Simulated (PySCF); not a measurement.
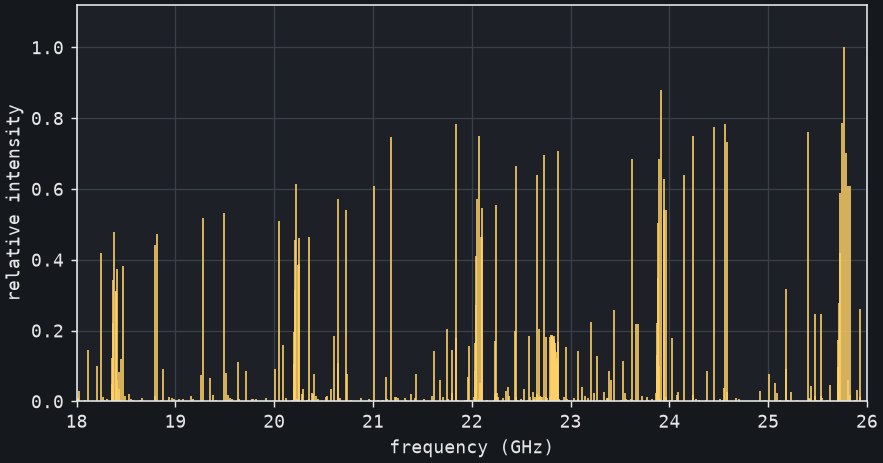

GeP₂H₄F₂ (GeH3PHPF2), SMILES FP(F)[PH][GeH3], singlet. Simulated rotational absorption lines between 18 and 26 GHz at 10 K: rigid rotor with the equilibrium constants and dipole of one optimised conformer (PBE0-D3(BJ)/def2-SVP, PySCF), commonest isotopes; no centrifugal distortion, hyperfine structure, internal rotation or nuclear-spin weights; lines within 1 MHz of each other are summed.

**What are the rotational constants, and what kind of rotor is it?**

Rotational constants A, B, C = 4.184, 0.9834, 0.8512 GHz; Ray's κ = −0.92, a near-prolate asymmetric top.

**Which dipole components drive the lines?**

|μa|, |μb|, |μc| = 1.62, 0.35, 1.41 D; a-type lines carry 74 % of the intensity in this range.

Known limits of this run: coarse grid, loose stop and no frequency check, small forces are noise and the end may be a saddle.

Timing: the PBE0-D3(BJ)/def2-SVP geometry optimisation behind this (9 atoms in its input) took 52 s of wall time on one thread of Intel Xeon Platinum 8488C, with a peak memory of 0.5 GiB. The host was shared, so the time is rough.
